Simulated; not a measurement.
# Gate voltage at the highest density: 1T-HfS2 bilayer, AA

A layer charged from two gates alike needs a voltage that grows with the carrier density; the slope is e over the total capacitance.

How it was computed: unnamed code, plane waves with PAW datasets (the program's set soft_2), PBE-D3(BJ); isolated slab, charged sheets 4 Å from the outer atoms behind model barriers, atoms held, Fermi-Dirac smearing of 0.05 eV. The voltage is that of the gates (their mean) against the layer's Fermi level, from the uncharged case, which has a gap of 1.13 eV.

```
  run  added electrons (10¹³ per cm²)  gate voltage (V)
run 1                            1.00              0.79
run 2                            3.00              1.42
run 3                           10.00                 ?
```

**Question.** What value belongs in the row marked “?”, and how far can the other rows tell?

Two rows fix a line: slope = (1.42 − 0.79) / (3.00 − 1.00) = 0.3150, intercept 0.4750. The capacitance is 1.602/0.3150 = 5.09 µF/cm², against 4.43 µF/cm² for plates 4 Å apart in vacuum on both sides; it is the larger, as where the added charge has its centre outside the outer atoms (not examined here). The intercept is mostly the shift of the Fermi level from inside the gap to the band edge. At 10.00 it gives 0.3150 × 10.00 + 0.4750 = 3.62 V, beyond the rows fitted. Rounding of the rows alone allows about ±0.040 V there; two rows can't show whether the line holds.

The run itself gives 3.46 V: a miss of −0.16 V, or 4.6 % of the value. The capacitance rises towards the highest density.

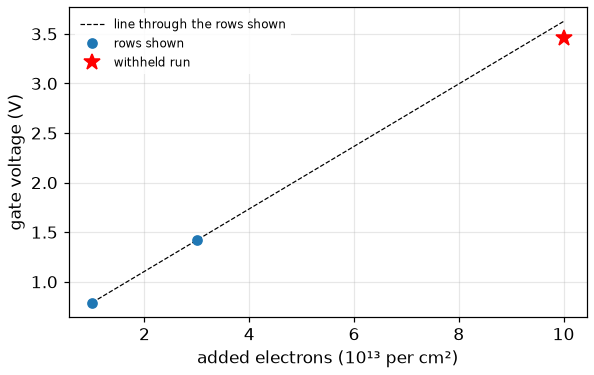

The fit and the withheld run.

Caveats: The gates are model sheets, not atoms, and low densities sample few k-points. Spin-orbit coupling is left out, which changes the bands of elements this heavy.

Measured cost of this study's runs, whether or not they are used above (PBE-D3(BJ), HfS2, 6 atoms, cutoff 420 eV), all on 4 threads of Arm Neoverse N1, shared host:

| run | charge | k-mesh | wall time |
| --- | --- | --- | --- |
| cell relaxation | 0 | 12×12×1 | 2.1 min |
| SCF, bands and DOS | 0 | 36×36×1 | 5.2 min |
| SCF | -0.011298 | 36×36×1 | 4.4 min |
| SCF | +0.011298 | 36×36×1 | 4.4 min |
| SCF | -0.033892 | 36×36×1 | 4.2 min |
| SCF | +0.033892 | 36×36×1 | 4.4 min |
| SCF, bands and DOS | -0.112972 | 36×36×1 | 4.6 min |
| SCF, bands and DOS | +0.112972 | 36×36×1 | 5.4 min |

[Logs are printed without paths, hosts, clocks, repeated set-up lines and the standing remarks that a program may print on its own settings, such as how far it seeks lower states.]
